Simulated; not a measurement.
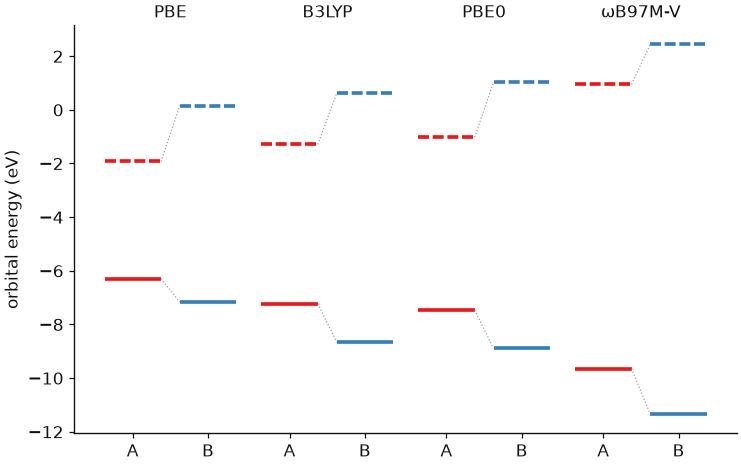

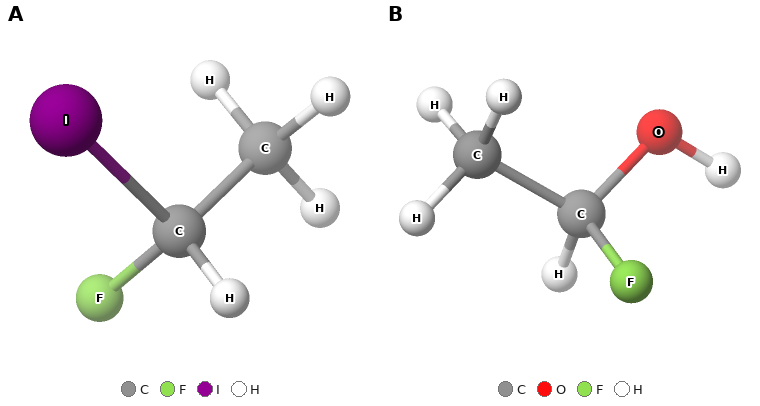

One change: A, C₂H₄FI (SMILES C[C@H](F)I), becomes B, C₂H₅FO (SMILES C[C@@H](O)F). I on C is replaced by OH. HOMO (solid) and LUMO (dashed) computed in def2-TZVPP at PBE0-D4/def2-TZVP geometries, both minima by their frequencies, gas phase. Empty levels above zero depend strongly on the basis.

What does the change do to HOMO and LUMO?

PBE: the HOMO falls by 0.87 eV, the LUMO rises by 2.08 eV, and the separation goes from 4.37 to 7.32 eV. B3LYP: the HOMO falls by 1.43 eV, the LUMO rises by 1.91 eV, and the separation goes from 5.95 to 9.29 eV. PBE0: the HOMO falls by 1.42 eV, the LUMO rises by 2.06 eV, and the separation goes from 6.45 to 9.93 eV. ωB97M-V: the HOMO falls by 1.70 eV, the LUMO rises by 1.50 eV, and the separation goes from 10.60 to 13.81 eV.

Do the functionals agree on the effect?

They agree on the direction for both levels; the HOMO shift lies between −1.70 and −0.87 eV and the LUMO shift between 1.50 and 2.08 eV, while the separations themselves differ by up to 6.5 eV between functionals.

Known limits of this run: core potentials past krypton; spin-orbit coupling is left out, and with I it can shift these values.
